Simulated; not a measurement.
# GeH5N···CH4: what the fields show

Input file:

```
crystal:
  periodic: [false, false, false]
  atoms:
    - { symbol: Ge, position_ang: [-0.7962, 0.89, 0.0033] }
    - { symbol: C, position_ang: [0.3107, -0.7597, 1.1217] }
    - { symbol: H, position_ang: [-1.9561, 0.5525, -0.896] }
    - { symbol: H, position_ang: [-1.5148, 1.2154, 1.3389] }
    - { symbol: H, position_ang: [-0.0889, 2.1874, -0.2845] }
    - { symbol: H, position_ang: [0.6148, -0.6463, -0.2417] }
    - { symbol: "N", position_ang: [0.5574, -0.1095, -1.4669] }
    - { symbol: H, position_ang: [0.7709, -0.1296, 1.8799] }
    - { symbol: H, position_ang: [-0.5628, -1.2275, 1.5698] }
    - { symbol: H, position_ang: [1.0206, -1.5832, 0.9676] }
    - { symbol: H, position_ang: [1.4131, 0.323, -1.7835] }
    - { symbol: H, position_ang: [0.2313, -0.7123, -2.2083] }
magnetization:
  spin_polarized: true
basis:
  gaussian: { orbitals: def2-SVP }
hamiltonian:
  xc: hf
relax:
  f_tol: 0.15
  max_steps: 25
  restrain:
    - { distance: [0, 6], at: 1.91, k: 30.0 }
    - { distance: [5, 1], at: 1.07, k: 30.0 }
    - { distance: [0, 1], at: 3.26, k: 30.0 }
    - { distance: [5, 6], at: 2.32, k: 30.0 }
output:
  orbitals: {}
```

Run with:

```sh
dft run input.yaml --threads 2 --pin off --max-ram 3072MiB --backend cpu --events-out ev --progress --plain --runs-dir out
```

The fields are those of the run's last geometry, not of the input's.

Not at a stationary point (largest force 1.0 eV/Å).

These are results of an electronic-structure code, UHF/def2-SVP, not measurements.

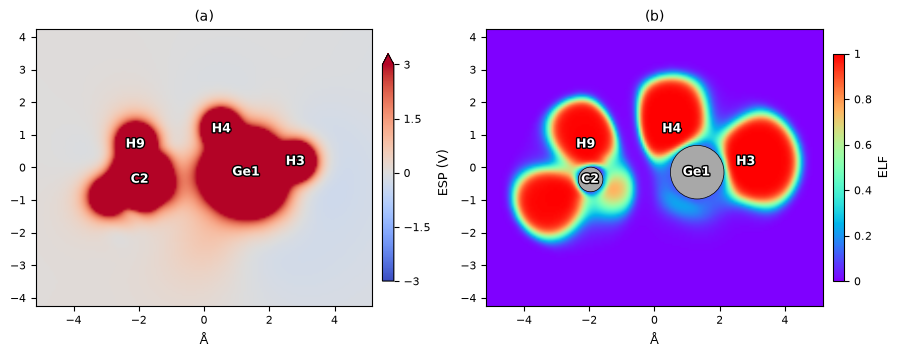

Figure 1. (a) molecular electrostatic potential; (b) electron localisation function on the plane of atoms H3, Ge1 and H4. Grey discs cover the atomic cores in the ELF map.

Q: Describe what can be read from this map.

A:
- The plane passes through Ge, C and H nuclei.
- C–H (1.09 Å): the ELF climbs to about 1 towards the hydrogen, as it does in any bond to H (a covalent bond by its length).
- Ge–H (1.54 Å): the ELF climbs to about 1 towards the hydrogen.
- Outside the dense part of the complex the potential is most negative (−0.3 V) near H3.

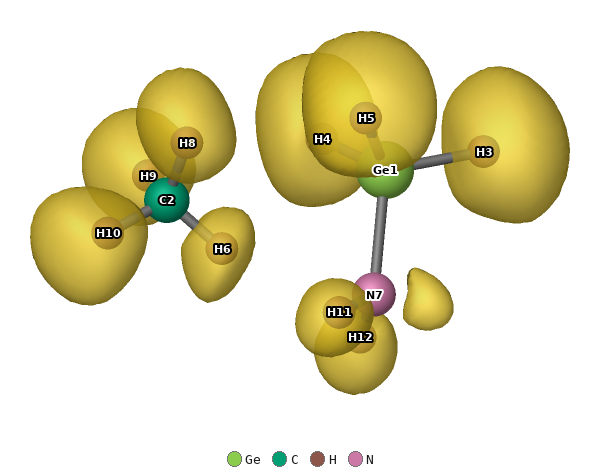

Figure 2. Isosurface of the ELF at 0.9 (yellow), seen at an oblique angle. Only the valence region is drawn (cores and ρ < 0.01 e/Å³ removed).

Q: Describe the localisation domains.

A: The surface consists of nine regions around hydrogen nuclei and one lobe on N, pointing away from the bonds (lone pairs).


Ge1···H6 (2.70 Å): the ELF dips to about 0.05 between them. Ge–N (1.88 Å): the ELF peaks at about 0.90 in the valence shell of N, 0.7 Å from its nucleus, and is about 0.55 at the midpoint.

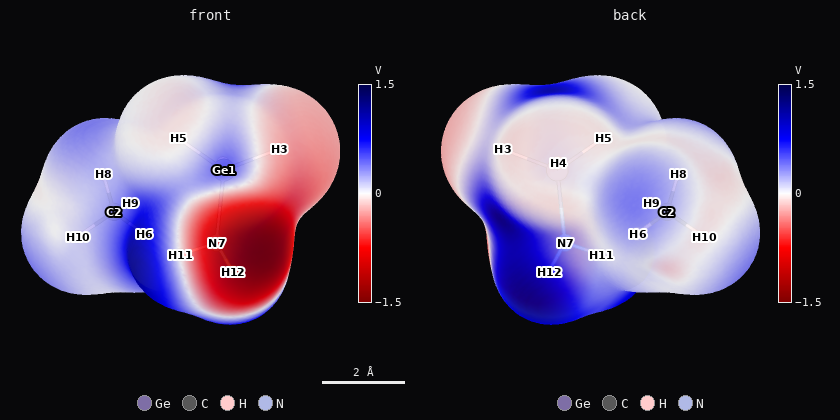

Figure 3. The electrostatic potential painted on the density surface at 0.001 e/bohr³, seen from the front and from behind; the colour scale runs from red (negative) to blue (positive).

Q: Where is the surface potential most negative and most positive?

A: The most negative region (about −1.4 V) lies over N7, the most positive (about +1.2 V) over Ge1, H11 and H12. N7 is a likely acceptor of a hydrogen bond.

Timing: the run behind this (12 atoms in its input) took 39 s on 2 threads of Intel Xeon at 2.8 GHz (Skylake/Cascade Lake), with a peak memory of 0.32 GiB. The host was shared, and the program was a development build.
